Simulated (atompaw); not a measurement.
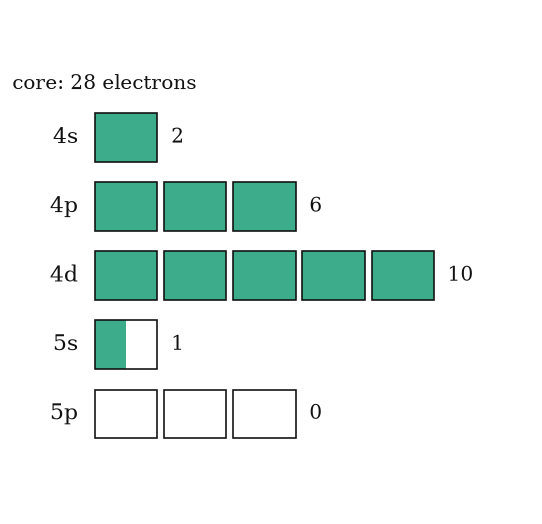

Figure 1. The valence shells of the reference configuration: a box for each of the 2l + 1 orbitals, shaded by the share of the shell that is filled, with the electron count at the right.

Pseudopotential generation for Ag

- system: silver (Ag, Z = 47), core [Ar] 3d10, reference valence 4s2 4p6 4d10 5s1 5p0, valence charge 19.
- method: PAW (atompaw) potential, PBE, scalar-relativistic, made with atompaw 4.2.0.5

## Input file
```
Ag 47
GGA-PBE scalarrelativistic loggrid 1500 logderivrange -9 5 351
5 5 4 0 0 0
5 0 1
5 1 0
0 0 0
c
c
c
v
v
c
c
v
v
c
v
3
1.50 1.15 1.30 1.20
n
n
y
0.9
n
y
-0.15
y
1.3
n
custom polynom2 7 10 vanderbiltortho besselshape
4 1 troulliermartins
1.40
1.50
1.10
1.50
1.30
1.20
1.50
1.50
```

The lines that ask for output files, and the closing END, are left off the end of the input.

Hardware: 1 CPU thread, shared host.

Launched with:
```bash
atompaw < Ag.input > Ag.log
```

## The program's output
```
 Completed calculations for Ag (AE)

 Exchange-correlation type: GGA, Perdew-Burke-Ernzerhof

 Radial integration grid is logarithmic
 r0 =   1.8425370E-04 h =   8.6599239E-03   n =      1500 rmax =   8.0000000E+01

 Scalar relativistic calculation

 AEatom converged in  31 iterations
   nz     =  47.00
   delta  =       1.923919166737E-15

 All Electron Orbital energies:
  n  l      occupancy      energy
  1  0      2.0000000E+00 -1.8617536E+03
  2  0      2.0000000E+00 -2.7411531E+02
  3  0      2.0000000E+00 -5.0252301E+01
  4  0      2.0000000E+00 -6.9861777E+00
  5  0      1.0000000E+00 -3.2376010E-01
  2  1      6.0000000E+00 -2.4586873E+02
  3  1      6.0000000E+00 -4.0974988E+01
  4  1      6.0000000E+00 -4.3046156E+00
  5  1      0.0000000E+00 -5.4127496E-02
  3  2      1.0000000E+01 -2.6347600E+01
  4  2      1.0000000E+01 -5.4708985E-01

 Total energy
   Total                    :   -10632.06975546532522

 ---
 Completed calculations for Ag (SC)

 Exchange-correlation type: GGA, Perdew-Burke-Ernzerhof

 Radial integration grid is logarithmic
 r0 =   1.8425370E-04 h =   8.6599239E-03   n =      1500 rmax =   8.0000000E+01

 Scalar relativistic calculation

 SCatom converged in   6 iterations
   nz     =  47.00
   delta  =       6.002157764768E-17

 Valence Electron Orbital energies:
  n  l      occupancy      energy
   4  0      2.0000000E+00 -6.9861777E+00
   5  0      1.0000000E+00 -3.2376010E-01
   4  1      6.0000000E+00 -4.3046156E+00
   5  1      0.0000000E+00 -5.4127497E-02
   4  2      1.0000000E+01 -5.4708986E-01

 Total energy
   Total                    :   -10632.06975551047435
   Valence                  :     -557.19578326664714

 PAW parameters:
       lmax =            3
         rc =    1.5023059686913971
        irc =         1041
   rc_shape =    1.1585475838929924
    rc_vloc =    1.3079018741773365
    rc_core =    1.2098223086280639
   Vloc: Norm-conserving Troullier-Martins with l= 4;e=   1.0000E+00
   Projector type: improved polynomial pseudization + Vanderbilt ortho.
   Bessel compensation charge shape zeroed at   1.1585E+00

 Number of basis functions     8
 No.   n  nodes  l      Energy         Cp coeff         Occ
  1    4    3    0   -0.6986178E+01  0.1030352E+01  0.2000000E+01
  2    5    4    0   -0.3237601E+00  0.1578825E+02  0.1000000E+01
  3    4    2    1   -0.4304616E+01  0.5362645E+00  0.6000000E+01
  4    5    3    1   -0.5412750E-01  0.6432968E+02  0.0000000E+00
  5    4    1    2   -0.5470899E+00 -0.2539771E+00  0.1000000E+02
  6  999    2    2    0.9000000E+00  0.7088487E-01  0.0000000E+00
  7  999    0    3   -0.1500000E+00 -0.1144733E+03  0.0000000E+00
  8  999    1    3    0.1300000E+01 -0.6570801E+02  0.0000000E+00

 Eigenvalues of overlap operator (in the basis of projectors):
    1        7.18079239E-01
    2        1.12418730E+00
    3        2.45325709E+00
    4        6.04525574E+01
    5        7.23997255E+01
    6        4.18353937E+03
    7        3.14126824E+04
    8        2.35357642E+05

 Orbital leakage outside PAW augmentation regions
   orb  is_core?  %out_of_sphere
   1 0    T           0.00
   2 0    T           0.00
   3 0    T           0.00
   4 0    F           4.58
   5 0    F          95.46
   2 1    T           0.00
   3 1    T           0.00
   4 1    F           9.33
   5 1    F          98.90
   3 2    T           0.00
   4 2    F          35.93

 Summary of PAW energies
   Total valence energy     :   -557.19584731228542
   Smooth energy            :    216.34513626190295
   One center               :   -773.54098357418843
   Smooth kinetic           :     80.35892318559013
   Vloc energy              :     -4.51207958187935
   Smooth exch-corr         :    -23.86854869945501
   One-center xc            :   -274.29749581417423
```

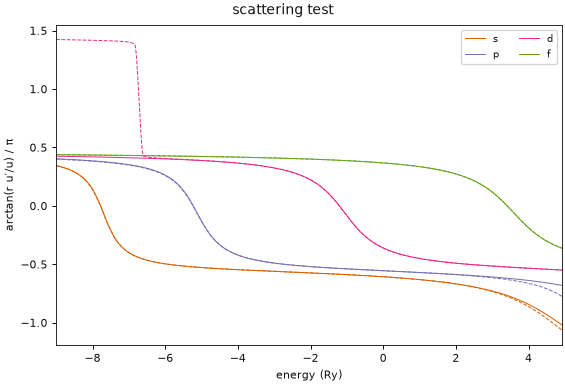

Figure 2. Unwrapped phase arctan(r u′/u) in units of π against energy, all-electron (solid) and pseudo (dashed); the pseudo phase is matched to the all-electron one at the reference energy. Here u = r R(r). A near-vertical step is a level narrower than the spacing of the points behind the curves.

- Ghost states: Going away from the reference energies, the phases part by more than π/2 in: d at about -6.7 Ry (below its reference energy, pseudo phase higher, at the flagged ghost). Such a step is either a state that only one of the two atoms has or an ordinary level shifted in energy. The separate test gives: ghost state below the valence levels: d at -88.5 eV.
- Range over which the phases agree within 0.05 rad: s: up to about 3.8 Ry; p: up to about 3.6 Ry; d: from about -6.6 Ry upwards; f: over the whole range drawn.

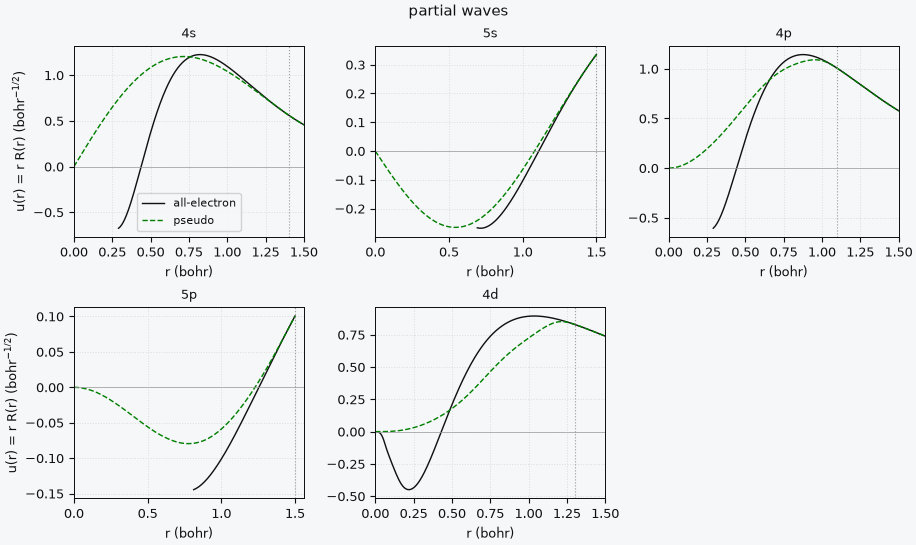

Figure 3. All-electron valence functions (solid) with their pseudo partners (dashed). Dotted lines mark the matching radii. The innermost oscillations of some all-electron curves aren't drawn. Pseudo-waves: 4s has no node; 5s has a node at about 1.1 bohr; 4p has no node; 5p has a node at about 1.2 bohr; 4d has no node. A node in 5s and 5p is allowed, since a lower shell of the same l is also in the valence.

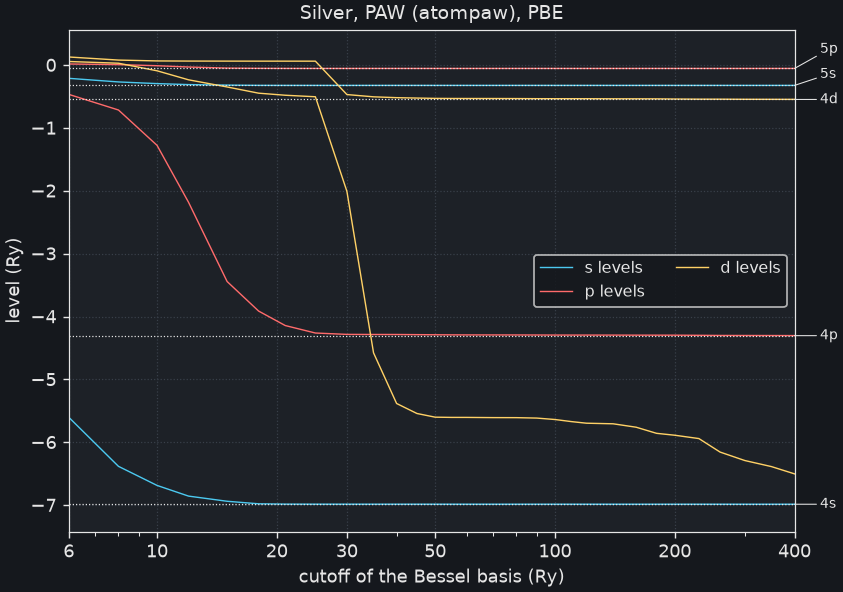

Figure 4. The pseudo-atom Hamiltonian at the reference potential is diagonalised in spherical Bessel functions (20 bohr box) up to the cutoff. Curves: the lowest levels of each channel that holds a bound state. Dotted lines: the all-electron valence levels.

- Ghost states: ghost state below the valence levels: d at -88.5 eV. A ghost is a state of the pseudo-atom that lies below a valence level of its channel, or is bound in a channel without one, and matches no all-electron valence level; bound levels above the valence ones can be real empty states. In Ry: d -6.50.
- All-electron valence levels: 4s: -7.0 Ry; 5s: -0.32 Ry; 4p: -4.3 Ry; 5p: -0.05 Ry; 4d: -0.55 Ry.
- Onset of the ghost: the lowest d curve lies clearly below the lowest valence level of its channel from about 30 Ry on and ends at -6.50 Ry.

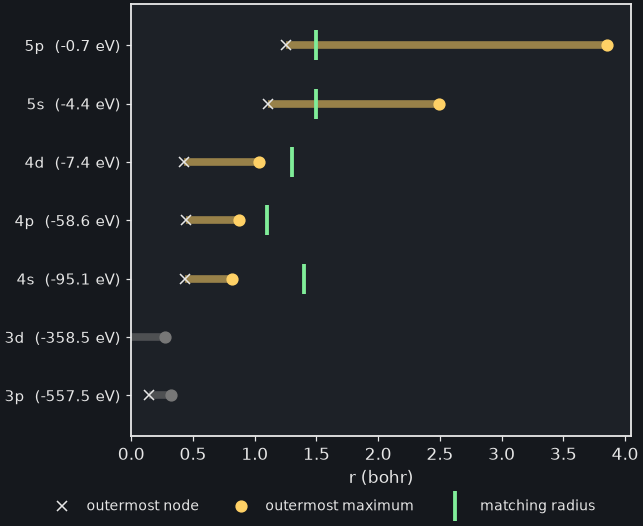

Figure 5. Outer shells of the all-electron reference atom: each bar runs from the outermost node (or the nucleus) to the outermost maximum of u(r); the tick is the radius chosen for the pseudo-wave. Shells without a tick have no pseudo-wave of their own. Levels, nodes and maxima are from ld1.x, scalar-relativistic.

- Radii against the shells: 4s: 1.40 bohr, outside the maximum; 4p: 1.10 bohr, outside the maximum; 4d: 1.30 bohr, outside the maximum; 5s: 1.50 bohr, between node and maximum; 5p: 1.50 bohr, between node and maximum.

## Summary

- outcome: generated, with a ghost state
- cutoffs needed: over 300 Ry and over 300 Ry (the cutoffs, on a coarse ladder, from which the occupation-weighted sum of valence levels, in a spherical-Bessel basis at the reference potential, stays within 10 and 1 mRy of its value at 400 Ry); ghost states and empty shells don't enter this sum
- ghost test: ghost state below the valence levels: d at -88.5 eV (spherical-Bessel basis up to 400 Ry, 20 bohr box)
- lowest eigenvalue of the overlap operator S in a Bessel basis (separate test): 0.53 (p channel)
- overlap eigenvalues printed by atompaw (projector basis): 0.718, 1.12, 2.45, 60.5, 72.4, 4.18e+03, 3.14e+04, 2.35e+05
- share of each valence orbital outside the PAW sphere: 4s 5 %, 5s 95 %, 4p 9 %, 5p 99 %, 4d 36 %
- range over which the phases arctan(r u′/u) at the test radius agree within 0.05 rad (a looser test near the poles than one of phase shifts): s: up to about 3.8 Ry; p: up to about 3.6 Ry; d: from about -6.6 Ry upwards; f: over the whole range computed
- valence energy, all-electron and PAW: −557.1958 and −557.1958 Ry
- wall time: 8.3 s

## Notes

The potential has a bound ghost state, so it can't be used as it stands. The largest overlap eigenvalue is huge, which shows projectors of very large norm; these can arise where the partial waves of a channel are much alike inside the sphere.
